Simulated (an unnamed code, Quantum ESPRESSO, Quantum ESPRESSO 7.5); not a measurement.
# STM maps of Al(111), 3 layers, 2×2 cell, Na on a top site

Aim: filled- and empty-state images of Al(111), 3 layers, 2×2 cell, Na on a top site in the Tersoff-Hamann picture.

Method: plane-wave DFT, PBE, GBRV ultrasoft pseudopotentials (geometry and cross-check by the unnamed code with PAW datasets; geometry under PBE), in Quantum ESPRESSO 7.5.

**1. The starting structure**

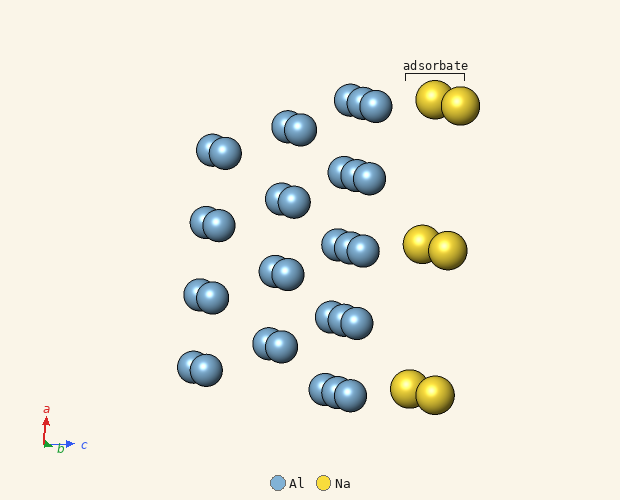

Start, viewed from the side, with the c axis across the page; aluminium light blue, sodium yellow. 2×1×1 cells are drawn. Some periodic images of atoms are drawn too.

The cell holds 13 atoms: 12 Al and 1 Na. Cell: a = 5.728 Å, b = 5.728 Å, c = 21.677 Å, α = 90.0°, β = 90.0°, γ = 60.0°. It derives from Al. Vacuum lies along c.

**2. Geometry from the unnamed code**

A relaxation in the unnamed code fixes the structure of this slab for the runs on it.

input.yaml

```yaml
crystal:
  lattice:
    - [5.7275649276, 0.0, 0.0]
    - [2.8637824638, 4.9602167291, 0.0]
    - [0.0, 0.0, 21.6765371804]
  atoms:
    - { symbol: Al, position: [0.1666666666, 0.1666666666, 0.3459962234] }
    - { symbol: Al, position: [0.1666666666, 0.6666666666, 0.3459962234] }
    - { symbol: Al, position: [0.6666666666, 0.1666666666, 0.3459962234] }
    - { symbol: Al, position: [0.6666666666, 0.6666666666, 0.3459962234] }
    - { symbol: Al, position: [0.3333333334, 0.3333333334, 0.4538671702] }
    - { symbol: Al, position: [0.3333333334, 0.8333333333, 0.4538671702] }
    - { symbol: Al, position: [0.8333333334, 0.3333333334, 0.4538671702] }
    - { symbol: Al, position: [0.8333333334, 0.8333333333, 0.4538671702] }
    - { symbol: Al, position: [0.0, 0.0, 0.5617381171] }
    - { symbol: Al, position: [0.0, 0.5, 0.5617381171] }
    - { symbol: Al, position: [0.5, 0.0, 0.5617381171] }
    - { symbol: Al, position: [0.5, 0.5, 0.5617381171] }
    - { symbol: Na, position: [0.0, 0.0, 0.6941393385] }
kpoints:
  mp_grid: { grid: [6, 6, 1] }
hamiltonian:
  xc: pbe
scf:
  occupations: { method: fermi_dirac, width: 0.05 }
  convergence: { dr2_threshold: 1.0e-08 }
relax:
  f_tol: 0.02
  constraints: [{ sites: [0, 1, 2, 3] }]
output:
  write_potential: true
  write_density: true
  volumetric_format: npy
```

Launch:

```sh
> dft run input.yaml --threads 4 --pin off --max-ram 8192MiB --backend cpu --events-out ev --progress --plain --runs-dir out
```

Numbers of over 12 decimals in the logs are rounded to 6 here.

The program printed:

```text
Engine: dft, aarch64-unknown-linux-gnu
Pseudopotentials: kind: paw
Pseudopotential: Al, paw, valence charge 3, recommended cutoff 420 eV (normal), Al.paw
Pseudopotential: Na, paw, valence charge 9, recommended cutoff 420 eV (normal), Na.paw
Functional definition: PBE
  parameter kappa = 0.804
  parameter beta = 0.066725
  exchange = pbe_x(kappa = kappa, mu = beta*pi^2/3)
  correlation = pbe_c(beta = beta)
Crystal: 13 atoms, lattice volume = 615.830 Å³
Basis set: ecut = 420 eV, 12061 PW (Γ), exchange–correlation on 80×80×300 points (8 copies of the dense FFT grid, shifted against one another)
Bands: 36, of which v1, the nominal top of the filled ones, is band 23 counted from 1 (22 counted from 0)
Symmetry: 6 space group operations
Space group: P3m1 (ITA 156), of the structure as read, at distance tolerance 8.5e-5 Å
k-points: 7 of 36 (time reversal used)
Non-local potential: Al, projectors of the file, l = 0: 2, l = 1: 2, l = 2: 1
Non-local potential: Na, projectors of the file, l = 0: 3, l = 1: 2, l = 2: 1
PAW form: soft (Blöchl's): semilocal exchange-correlation on the pseudo side does not see the compensation charge
PAW one-centre angular grid: Al, 110 points (default); XC on 64 Gauss nodes
PAW one-centre angular grid: Na, 110 points (default); XC on 64 Gauss nodes
Initial density: superposition of atomic densities (neutral atoms: chi_scale 0, normalization atom), corrected by the library's trained network
Initial wavefunctions: pseudopotential atomic-orbital guess
Functional: x = pbe(κ = 0.804, μ = 0.219515), c = pbe(β = 0.066725)
SCF iter   1: F=—  HF=-7933.908323 eV  |F-HF|=—  |Δ(HF+E_count)|=         —  Δρ=5.85e-3  dr2=7.16e0  ethr=1.77e-3  ⟨swp⟩=18.4  Hψ=2070  notcnv=0  defer=6
preconditioner: auto → LDOS  [metal: Δε(μ)=0.014 eV  Ē_g=5.788 eV  σ=0.050 eV  W_gap=0.07  n_scr=66 (ndim 8)  ℏωp=9.1 eV  f_vac=0.491  D(μ)=9.35/eV (n_scr^D=52)  β→1.0]
SCF iter   2: F=—  HF=-7933.538750 eV  |F-HF|=—  |Δ(HF+E_count)|=   3.70e-1  Δρ=2.40e-3  dr2=4.70e-1  ethr=1.77e-3  ⟨swp⟩=3.0  Hψ=402  notcnv=0  defer=22
SCF iter   3: F=—  HF=-7933.507842 eV  |F-HF|=—  |Δ(HF+E_count)|=   3.09e-2  Δρ=1.14e-3  dr2=7.40e-2  ethr=1.05e-3  ⟨swp⟩=2.1  Hψ=304  notcnv=0  defer=23
SCF iter   4: F=—  HF=-7933.506329 eV  |F-HF|=—  |Δ(HF+E_count)|=   1.51e-3  Δρ=2.10e-4  dr2=2.25e-3  ethr=1.64e-4  ⟨swp⟩=2.7  Hψ=321  notcnv=0  defer=23
SCF iter   5: F=—  HF=-7933.506763 eV  |F-HF|=—  |Δ(HF+E_count)|=   4.34e-4  Δρ=6.34e-5  dr2=1.74e-4  ethr=5.00e-6  ⟨swp⟩=2.4  Hψ=364  notcnv=0  defer=23
SCF iter   6: F=—  HF=-7933.506833 eV  |F-HF|=—  |Δ(HF+E_count)|=   7.02e-5  Δρ=2.87e-5  dr2=2.58e-5  ethr=3.87e-7  ⟨swp⟩=2.1  Hψ=335  notcnv=0  defer=23
SCF iter   7: F=—  HF=-7933.506900 eV  |F-HF|=—  |Δ(HF+E_count)|=   6.71e-5  Δρ=1.77e-5  dr2=2.01e-6  ethr=5.74e-8  ⟨swp⟩=2.3  Hψ=389  notcnv=0  defer=23
SCF iter   8: F=—  HF=-7933.506914 eV  |F-HF|=—  |Δ(HF+E_count)|=   1.32e-5  Δρ=5.71e-6  dr2=2.28e-7  ethr=4.46e-9  ⟨swp⟩=2.4  Hψ=424  notcnv=0  defer=23
SCF iter   9: F=—  HF=-7933.506914 eV  |F-HF|=—  |Δ(HF+E_count)|=   2.18e-8  Δρ=1.21e-6  dr2=2.06e-8  ethr=5.06e-10  ⟨swp⟩=2.0  Hψ=383  notcnv=0  defer=23
SCF iter  10: F=-7933.506914 eV  HF=-7933.506914 eV  |F-HF|=8.81e-9  |Δ(HF+E_count)|=   3.58e-8  Δρ=4.55e-7  dr2=4.24e-9  ethr=2.22e-11  ⟨swp⟩=10.4  Hψ=1490  notcnv=0
SCF 1 converged in 10 iterations: F = -7933.506914 eV  dr2 = 4.24e-9
  greatest PAW one-centre occupation: 0.999 electrons in one spin orbital (limit 2), on the Na atom at site 12 (counted from 0), in its partial waves of l = 0
relax step   1: F+E_penalty+E_count = -7933.50691368 eV  Δ(F+E_penalty+E_count) = +0.000e0 eV  max|allowed force component| = 3.680e-1 eV/Å  Δτ_max = 0.0000 Å  (10 SCF iters, accepted)
Initial density: handed on by an earlier stage of this run
Initial wavefunctions: those handed on with the density
iter 1 solved again at ethr=4.09e-4 eV; its pass at ethr=3.10e-3 eV (dr2=1.84e-1 eV) is discarded
SCF iter   1: F=—  HF=-7933.552411 eV  |F-HF|=—  |Δ(HF+E_count)|=         —  Δρ=1.60e-3  dr2=1.58e-1  ethr=4.09e-4  ⟨swp⟩=1.3  Hψ=1062  notcnv=0  defer=23
preconditioner: auto → LDOS  [metal: Δε(μ)=0.080 eV  Ē_g=5.957 eV  σ=0.050 eV  W_gap=0.36  n_scr=66 (ndim 8)  ℏωp=9.1 eV  f_vac=0.485  D(μ)=7.18/eV (n_scr^D=40)  β→1.0]
SCF iter   2: F=—  HF=-7933.538773 eV  |F-HF|=—  |Δ(HF+E_count)|=   1.36e-2  Δρ=5.00e-4  dr2=6.41e-3  ethr=3.52e-4  ⟨swp⟩=2.0  Hψ=280  notcnv=0  defer=23
SCF iter   3: F=—  HF=-7933.539219 eV  |F-HF|=—  |Δ(HF+E_count)|=   4.46e-4  Δρ=2.26e-4  dr2=1.63e-3  ethr=1.42e-5  ⟨swp⟩=2.0  Hψ=408  notcnv=0  defer=24
SCF iter   4: F=—  HF=-7933.539078 eV  |F-HF|=—  |Δ(HF+E_count)|=   1.41e-4  Δρ=6.77e-5  dr2=2.02e-4  ethr=3.61e-6  ⟨swp⟩=2.1  Hψ=346  notcnv=0  defer=24
SCF iter   5: F=—  HF=-7933.539103 eV  |F-HF|=—  |Δ(HF+E_count)|=   2.58e-5  Δρ=3.44e-5  dr2=6.29e-5  ethr=4.50e-7  ⟨swp⟩=2.4  Hψ=375  notcnv=0  defer=24
SCF iter   6: F=—  HF=-7933.539250 eV  |F-HF|=—  |Δ(HF+E_count)|=   1.46e-4  Δρ=1.08e-5  dr2=4.02e-6  ethr=1.40e-7  ⟨swp⟩=2.4  Hψ=343  notcnv=0  defer=24
SCF iter   7: F=—  HF=-7933.539262 eV  |F-HF|=—  |Δ(HF+E_count)|=   1.22e-5  Δρ=4.08e-6  dr2=5.59e-7  ethr=8.94e-9  ⟨swp⟩=2.6  Hψ=394  notcnv=0  defer=24
SCF iter   8: F=—  HF=-7933.539262 eV  |F-HF|=—  |Δ(HF+E_count)|=   3.49e-7  Δρ=1.78e-6  dr2=9.26e-8  ethr=1.24e-9  ⟨swp⟩=2.6  Hψ=351  notcnv=0  defer=24
SCF iter   9: F=-7933.539262 eV  HF=-7933.539262 eV  |F-HF|=1.07e-8  |Δ(HF+E_count)|=   2.97e-8  Δρ=4.93e-7  dr2=6.62e-9  ethr=2.22e-11  ⟨swp⟩=8.0  Hψ=1658  notcnv=0
SCF 2 converged in 9 iterations: F = -7933.539262 eV  dr2 = 6.62e-9
relax step   2: F+E_penalty+E_count = -7933.53926248 eV  Δ(F+E_penalty+E_count) = -3.235e-2 eV  max|allowed force component| = 5.373e-2 eV/Å  Δτ_max = 0.1772 Å  (9 SCF iters, accepted)
SCF iter   1: F=—  HF=-7933.543094 eV  |F-HF|=—  |Δ(HF+E_count)|=         —  Δρ=4.37e-4  dr2=1.11e-2  ethr=1.87e-4  ⟨swp⟩=3.0  Hψ=622  notcnv=0  defer=24
preconditioner: auto → LDOS  [metal: Δε(μ)=0.055 eV  Ē_g=5.906 eV  σ=0.050 eV  W_gap=0.25  n_scr=66 (ndim 8)  ℏωp=9.1 eV  f_vac=0.482  D(μ)=8.68/eV (n_scr^D=52)  β→1.0]
SCF iter   2: F=—  HF=-7933.541941 eV  |F-HF|=—  |Δ(HF+E_count)|=   1.15e-3  Δρ=2.01e-4  dr2=2.24e-3  ethr=2.48e-5  ⟨swp⟩=1.6  Hψ=312  notcnv=0  defer=24
SCF iter   3: F=—  HF=-7933.541919 eV  |F-HF|=—  |Δ(HF+E_count)|=   2.22e-5  Δρ=8.79e-5  dr2=2.71e-4  ethr=4.97e-6  ⟨swp⟩=2.4  Hψ=345  notcnv=0  defer=24
SCF iter   4: F=—  HF=-7933.541883 eV  |F-HF|=—  |Δ(HF+E_count)|=   3.59e-5  Δρ=1.90e-5  dr2=1.95e-5  ethr=6.01e-7  ⟨swp⟩=2.0  Hψ=347  notcnv=0  defer=24
SCF iter   5: F=—  HF=-7933.541936 eV  |F-HF|=—  |Δ(HF+E_count)|=   5.32e-5  Δρ=5.35e-6  dr2=1.16e-6  ethr=4.34e-8  ⟨swp⟩=2.3  Hψ=347  notcnv=0  defer=24
SCF iter   6: F=—  HF=-7933.541949 eV  |F-HF|=—  |Δ(HF+E_count)|=   1.30e-5  Δρ=2.18e-6  dr2=2.22e-7  ethr=2.57e-9  ⟨swp⟩=2.3  Hψ=342  notcnv=0  defer=24
SCF iter   7: F=—  HF=-7933.541949 eV  |F-HF|=—  |Δ(HF+E_count)|=   7.38e-8  Δρ=1.21e-6  dr2=2.60e-8  ethr=4.94e-10  ⟨swp⟩=3.3  Hψ=411  notcnv=0  defer=24
SCF iter   8: F=-7933.541949 eV  HF=-7933.541949 eV  |F-HF|=4.20e-9  |Δ(HF+E_count)|=   8.01e-9  Δρ=3.36e-7  dr2=1.88e-9  ethr=2.22e-11  ⟨swp⟩=10.3  Hψ=1491  notcnv=0
SCF 3 converged in 8 iterations: F = -7933.541949 eV  dr2 = 1.88e-9
relax step   3: F+E_penalty+E_count = -7933.54194941 eV  Δ(F+E_penalty+E_count) = -2.687e-3 eV  max|allowed force component| = 2.400e-2 eV/Å  Δτ_max = 0.0323 Å  (8 SCF iters, accepted)
SCF iter   1: F=—  HF=-7933.542033 eV  |F-HF|=—  |Δ(HF+E_count)|=         —  Δρ=5.25e-5  dr2=2.08e-4  ethr=4.78e-6  ⟨swp⟩=2.0  Hψ=528  notcnv=0  defer=24
preconditioner: auto → LDOS  [metal: Δε(μ)=0.068 eV  Ē_g=5.925 eV  σ=0.050 eV  W_gap=0.30  n_scr=66 (ndim 8)  ℏωp=9.1 eV  f_vac=0.483  D(μ)=8.41/eV (n_scr^D=52)  β→1.0]
SCF iter   2: F=—  HF=-7933.542015 eV  |F-HF|=—  |Δ(HF+E_count)|=   1.76e-5  Δρ=2.48e-5  dr2=2.23e-5  ethr=4.63e-7  ⟨swp⟩=1.0  Hψ=308  notcnv=0  defer=24
SCF iter   3: F=—  HF=-7933.542075 eV  |F-HF|=—  |Δ(HF+E_count)|=   5.99e-5  Δρ=1.18e-5  dr2=4.57e-6  ethr=4.96e-8  ⟨swp⟩=2.1  Hψ=363  notcnv=0  defer=24
SCF iter   4: F=—  HF=-7933.542082 eV  |F-HF|=—  |Δ(HF+E_count)|=   6.67e-6  Δρ=2.20e-6  dr2=1.77e-7  ethr=1.02e-8  ⟨swp⟩=2.0  Hψ=309  notcnv=0  defer=24
SCF iter   5: F=—  HF=-7933.542082 eV  |F-HF|=—  |Δ(HF+E_count)|=   2.82e-8  Δρ=7.27e-7  dr2=2.17e-8  ethr=3.94e-10  ⟨swp⟩=2.0  Hψ=355  notcnv=0  defer=24
SCF iter   6: F=-7933.542082 eV  HF=-7933.542082 eV  |F-HF|=9.19e-9  |Δ(HF+E_count)|=   5.01e-9  Δρ=3.93e-7  dr2=5.41e-9  ethr=2.22e-11  ⟨swp⟩=10.1  Hψ=1478  notcnv=0
SCF 4 converged in 6 iterations: F = -7933.542082 eV  dr2 = 5.41e-9
relax step   4: F+E_penalty+E_count = -7933.54208203 eV  Δ(F+E_penalty+E_count) = -1.326e-4 eV  max|allowed force component| = 1.684e-2 eV/Å  Δτ_max = 0.0064 Å  (6 SCF iters, accepted)
NSCF: frozen V_eff on 7 k-points
the band table was solved once a step of the walk had ended and its energy, with any forces and stress, was formed, with the checks that follow a solve (1919 applications of the Hamiltonian). They found nothing against the state; the energy, forces and stress were not computed again (output.eigenvalues in the input reference)
WARN: The output density's exchange-correlation potential varies sharply where the density is thin. Do not read a vacuum level from v_tot or v_xc, or from such a field of the output density. On a cell that repeats whose density bears no net charge and no dipole along the vacuum's axis use v_es (v_loc + v_h of the components); under efield.dipole_correction with no amplitude use v_es + v_field, which holds any externa [...]
SCF converged after 6 iterations
Free energy (F): -7933.542082 eV
Harris-Foulkes:  -7933.542082 eV  (|F-HF|=9.19e-9)
Internal energy: -7933.473951 eV  (E = F + TS)
E sigma→0 (E₀):  -7933.508016 eV
Entropy (-TS):   -0.068131 eV (-5.241 meV/atom)
Fermi energy:    0.772553 eV
--- Per-component energies (eV) ---
  E_band       = -374.323589
  E_kinetic    = 379.948012
  E_local      = -9186.454665  (includes V_loc(G=0)·N_el)
  E_nonlocal   = 240.919752
  E_hartree    = 4330.523890
  E_xc         = -507.247986
  E_vxc        = -386.088747  (∫ρ·V_xc dr)
  E_paw        = -5870.880477  (= ΣΔE_a)
  E_vpaw       = -83.700592  (= ΣTr[D̂ρ^β])
  E_aug_tail   = -0.000057  (compensation charges beyond the density's cutoff)
  E_ewald      = 2679.717580
  E_smearing   = -0.068131  (= −TS)
  E_closure    = -0.000000  (closes the sum)
  Σ components = -7933.542082   (vs F -7933.542082, Δ=0.00e0)
--- Forces (eV/Å), atoms counted from 1 ---
  atom   1  Al     0.03385074     0.01954373     0.02800159
  atom   2  Al     0.00000000    -0.03908746     0.02800159
  atom   3  Al    -0.03385074     0.01954373     0.02800159
  atom   4  Al     0.00000000    -0.00000000    -0.08216929
  atom   5  Al    -0.00000000     0.00000000    -0.00024337
  atom   6  Al    -0.00068721     0.00039676     0.00066553
  atom   7  Al    -0.00000000    -0.00079352     0.00066553
  atom   8  Al     0.00068721     0.00039676     0.00066553
  atom   9  Al     0.00000000     0.00000000     0.01531580
  atom  10  Al    -0.00053587     0.00030938    -0.00069025
  atom  11  Al     0.00000000    -0.00061877    -0.00069025
  atom  12  Al     0.00053587     0.00030938    -0.00069025
  atom  13  Na    -0.00000000    -0.00000000    -0.01683692
  max |Σ_I F_I| component: 3.17e-6 eV/Å
--- Band table (eV; the first three rows and the last of 7) ---
  k-point 0: bands = [... 19 lower, -1.9252, 0.2247, 0.3123, 0.3331, 0.3331, 0.5415, 0.5605, 0.5605, ... 9 higher]
  k-point 1: bands = [... 19 lower, -1.1077, -0.3044, -0.2811, -0.0591, 0.4460, 1.4472, 1.4954, 1.5037, ... 9 higher]
  k-point 2: bands = [... 19 lower, -0.0042, 0.3920, 0.3958, 0.6723, 0.9297, 1.8349, 1.8775, 2.1928, ... 9 higher]
  k-point 6: bands = [... 19 lower, -0.5209, -0.0802, -0.0672, 1.8909, 2.2506, 2.2687, 2.3109, 2.3830, ... 9 higher]
--- Relaxed structure (4 steps of the walk, 4 accepted, 0 SCFs on fresh bases) ---
  F+E_penalty+E_count = -7933.54208203 eV   max|allowed force component| = 1.684e-2 eV/Å
  atoms:
    - { symbol: Al, position: [0.166667, 0.166667, 0.345996] }
    - { symbol: Al, position: [0.166667, 0.666667, 0.345996] }
    - { symbol: Al, position: [0.666667, 0.166667, 0.345996] }
    - { symbol: Al, position: [0.666667, 0.666667, 0.345996] }
    - { symbol: Al, position: [0.333333, 0.333333, 0.453927] }
    - { symbol: Al, position: [0.336970, 0.831515, 0.452557] }
    - { symbol: Al, position: [0.831515, 0.336970, 0.452557] }
    - { symbol: Al, position: [0.831515, 0.831515, 0.452557] }
    - { symbol: Al, position: [0.0, -3.416070844950771e-17, 0.553428] }
    - { symbol: Al, position: [-0.000636314, 0.500318, 0.561732] }
    - { symbol: Al, position: [0.500318, -0.000636314, 0.561732] }
    - { symbol: Al, position: [0.500318, 0.500318, 0.561732] }
    - { symbol: Na, position: [0.0, -3.416070844950771e-17, 0.685565] }
```

Run time: 12 s. Hardware: 4 threads of Arm Neoverse V2, shared host; peak memory 0.86 GiB.

Relaxation path:

| step | energy less that of the first step (eV) | largest force component (eV/Å) |
| --- | --- | --- |
| 1 | 0.0000 | 0.3680 |
| 2 | -0.0323 | 0.0537 |
| 3 | -0.0350 | 0.0240 |
| 4 | -0.0352 | 0.0168 |

Forces are held to the 6 operations that the run works with; a distortion that breaks them can't arise in this run.

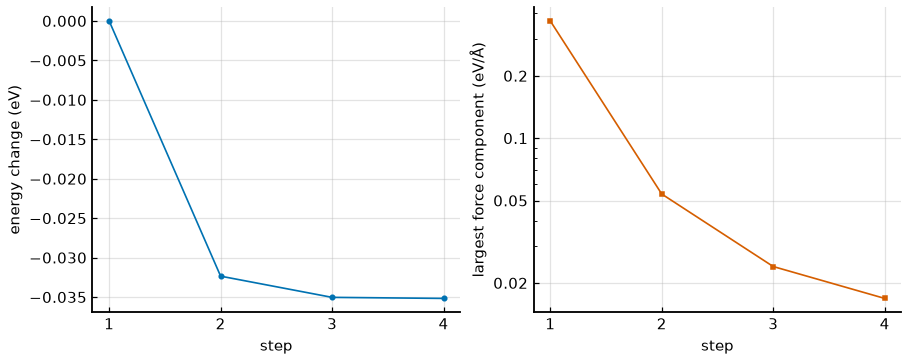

Energy and largest force along the relaxation.

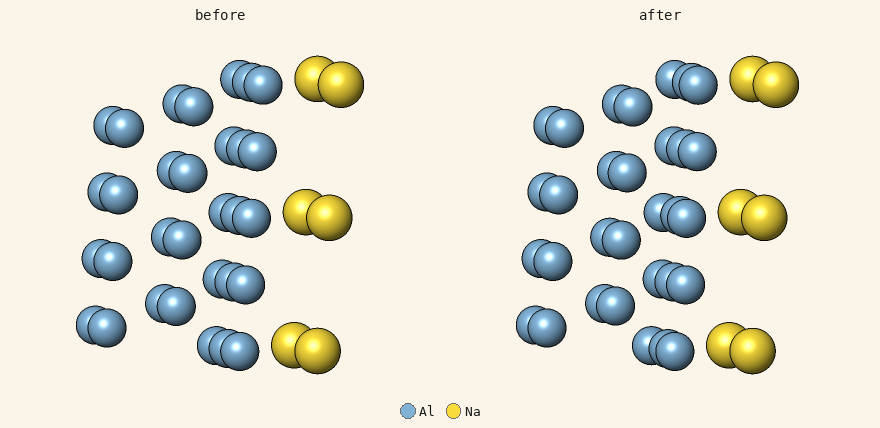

The structure before and after the relaxation, drawn at the same scale.

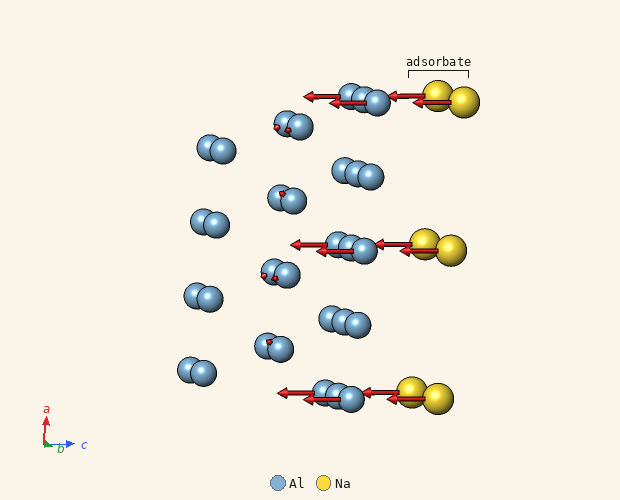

Displacements in the relaxation, exaggerated; the longest in the cell stands for 0.19 Å. 2×1×1 cells are drawn. Some periodic images of atoms are drawn too.

The atoms that moved most (Å):

| atom | dx | dy | dz | length |
| --- | --- | --- | --- | --- |
| Na13 | 0.000 | 0.000 | -0.186 | 0.186 |
| Al9 | 0.000 | 0.000 | -0.180 | 0.180 |
| Al8 | -0.016 | -0.009 | -0.028 | 0.034 |
| Al7 | 0.000 | 0.018 | -0.028 | 0.034 |
| Al6 | 0.016 | -0.009 | -0.028 | 0.034 |

The relaxation lowers the energy by 3 meV an atom. Held were the atoms numbered 1, 2, 3 and 4; the forces quoted are those on the free ones.

Numbers from this step:

```
free energy             : -7933.5421 eV
energy at zero smearing : -7933.5080 eV
smearing term TS        : 0.06813 eV
Fermi energy            : 0.7726 eV
symmetry operations     : 6
```

(Part 1 of 4 ends here.)

[Logs are printed without paths, hosts, clocks, repeated set-up lines and the standing remarks that a program may print on its own settings, such as how far it seeks lower states.]

[Hosts, paths, dates, database ids (printed as entryN), source tags and the programs' standing remarks are cut or masked in the printed files.]

[Maps of the electrostatic potential energy from the unnamed code leave out the sawtooth potential of an applied field or a dipole correction, so their vacuum need not be flat; planar profiles and work functions include it.]
